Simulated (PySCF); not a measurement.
## A study: C2H6Cd, SMILES `C[Cd]C`

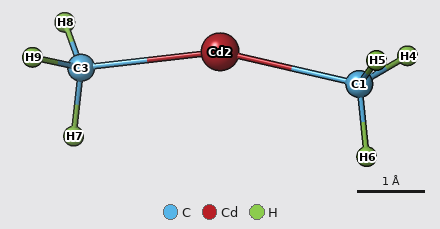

The molecule, with its atoms numbered as below. No frequency check shows the geometry to be a minimum.

Coordinates in Å:

```
C1      -2.1820   -0.2591   -0.0002
Cd2     -0.0000    0.1079   -0.0000
C3       2.1821   -0.2591    0.0002
H4      -2.6390    0.0127    0.9512
H5      -2.7031    0.2817   -0.7890
H6      -2.3435   -1.3283   -0.1595
H7       2.3413   -1.3345    0.1142
H8       2.6944    0.2462    0.8179
H9       2.6496    0.0541   -0.9330
```

### 1. Bonding charge

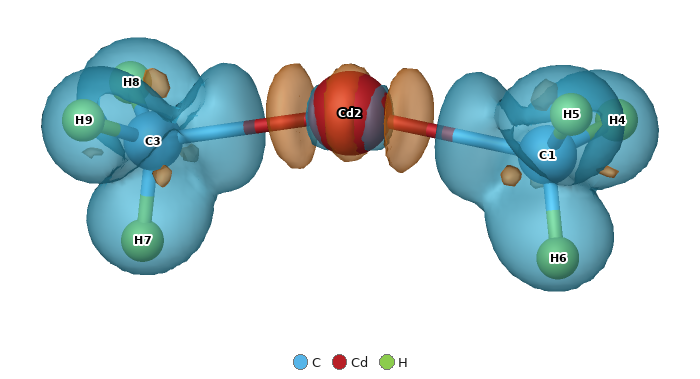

Deformation density (molecule less spherical, spin-averaged free atoms at the same positions), surfaces at ±0.06 e/Å³; light blue: gain, orange: loss.

PySCF calculation, ωB97X/def2-TZVP, gas phase; geometry: GFN2-xTB. Core potentials replace the inner electrons of Cd; spin–orbit coupling isn't included.

Describe the bonding that the map shows.

Answer. C1–H5 and C3–H8: +0.70 e/Å³ at the bond critical point (bond length 1.09 Å, Mayer order 1.0). C3–H9 and C1–H4: +0.70 e/Å³ at the bond critical point (bond length 1.09 Å, Mayer order 1.0). C1–H6 and C3–H7: +0.69 e/Å³ at the bond critical point (bond length 1.09 Å, Mayer order 1.0). C1–Cd2 and Cd2–C3: +0.11 e/Å³ at the bond critical point (bond length 2.21 Å, Mayer order 0.8). In all, 2.0 electrons gather in the regions of gain relative to the promolecule. A small or negative value marks a very polar bond, one between electron-rich atoms, whose free-atom densities already overlap strongly, a long bond to a heavier atom, or a closed-shell contact such as a hydrogen bond.

Where do the Hirshfeld charges lie?

Answer. The highest Hirshfeld charge is on Cd2 (+0.50 e), the lowest on C1 and C3 (−0.29 e).

### 2. Bond critical points

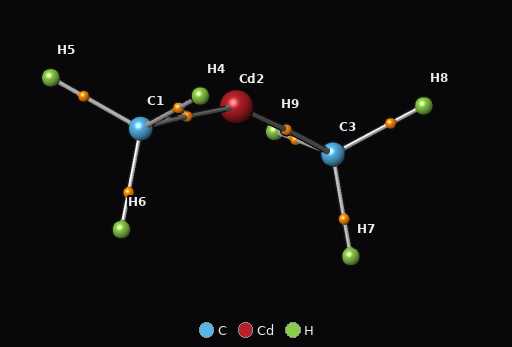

Molecular graph of the electron density (QTAIM): bond paths, bond critical points (orange), ring points (yellow, if any); weak paths are dashed.

How many critical points of each kind are there, and does the count close?

Answer. 9 nuclei, 8 bond, 0 ring and 0 cage critical points: 9 − 8 + 0 − 0 = 1, as the Poincaré–Hopf relation requires.

Tabulate density, Laplacian, ellipticity and energy density at the bond critical points (atomic units).

Answer.
```tsv
bond	length (Å)	ρ (a.u.)	∇²ρ (a.u.)	ε	H (a.u.)
C1–H5 (2 alike)	1.089	0.274	−0.91	0.02	−0.276
C3–H9 (2 alike)	1.090	0.273	−0.91	0.02	−0.275
C1–H6 (2 alike)	1.093	0.271	−0.90	0.02	−0.271
C1–Cd2 (2 alike)	2.213	0.088	+0.15	0.00	−0.026
```

What kind of interaction is C3–H9?

Answer. Shared-shell (covalent): ρ = 0.273, ∇²ρ = −0.91, H = −0.275 a.u.

### 3. Local ionisation energy

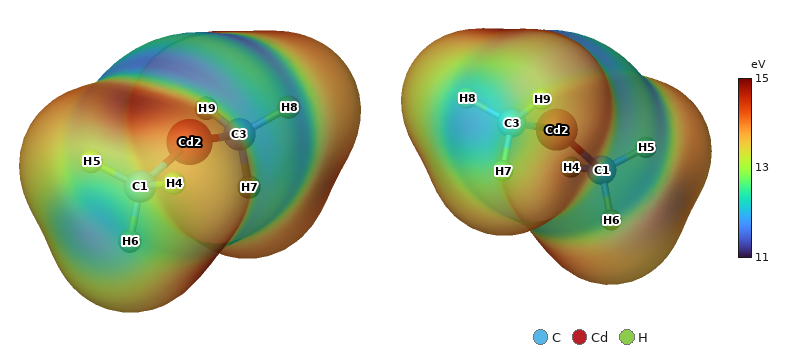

Average local ionisation energy on the surface of electron density 0.001 a.u. (back view left, front view right).

Where are the most loosely bound electrons on this surface?

Answer. The lowest value is 11.6 eV, off the Cd2–C3 bond (2.3 to 2.4 Å from its atoms). Further minima include 12.0 eV, near H9 (1.84 Å), H8 (1.94 Å), H7 (2.04 Å) and C3 (2.04 Å), and at like points elsewhere. For comparison, the highest occupied orbital lies at −8.9 eV.

### 4. In an electric field

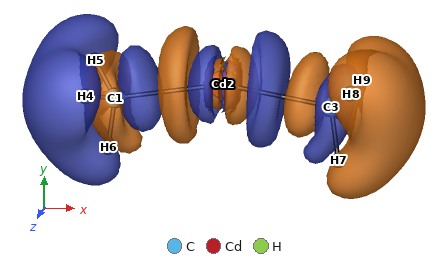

Change of the electron density in a uniform field of 0.21 V/Å, surfaces at ±0.001 e/Å³ (orange: gain, blue: loss).

PySCF calculation, ωB97X/def2-TZVP, gas phase; geometry: GFN2-xTB. Core potentials replace the inner electrons of Cd; spin–orbit coupling isn't included. A basis without diffuse functions makes polarisabilities too small.

The field was applied in both directions; the picture shows the one opposite to the script's first.

Along which Cartesian direction does the field point?

Answer. Along −x: electrons gather on the +x side, against the field.

What dipole is induced, and what polarisability does it imply?

Answer. The induced dipole is 0.87 D (along the field); α along this axis, from the fields in both directions, is 86 bohr³ (12.7 Å³).

### 5. Removing or adding an electron

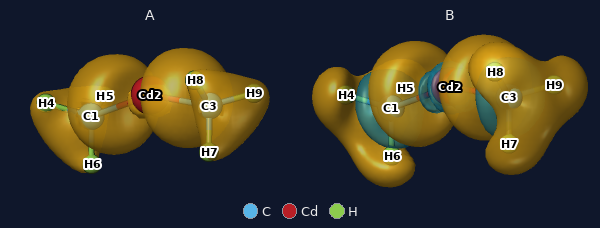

The Fukui function f⁻ from two separate SCF calculations and the density of the HOMO, at ±0.015 e/Å³ (yellow positive, teal negative).

Level of theory: ωB97X/def2-TZVP (PySCF), at a geometry from GFN2-xTB. Core potentials replace the inner electrons of Cd; spin–orbit coupling isn't included.

Which panel is which, and how good is the frozen-orbital picture?

Answer. B is f⁻ (it has negative regions), A the HOMO density. The HOMO lies on C1 and C3 (29 % each) and Cd2 (22 %); f⁻ (Hirshfeld-condensed) is largest on Cd2 (0.20) and C1 and C3 (0.18 each); the vertical ionisation energy is 8.80 eV (the stability of the cation's solution wasn't checked). Relaxation shifts 23 % of the electron between atoms. The orbital energy is −8.93 eV.

Run times: 3 timed runs behind this (inputs of 9 atoms) took 17 to 38 s of wall time each, on one thread of Intel Xeon Platinum 8259CL (Skylake/Cascade Lake). The hosts were shared with other jobs, which can slow a run.
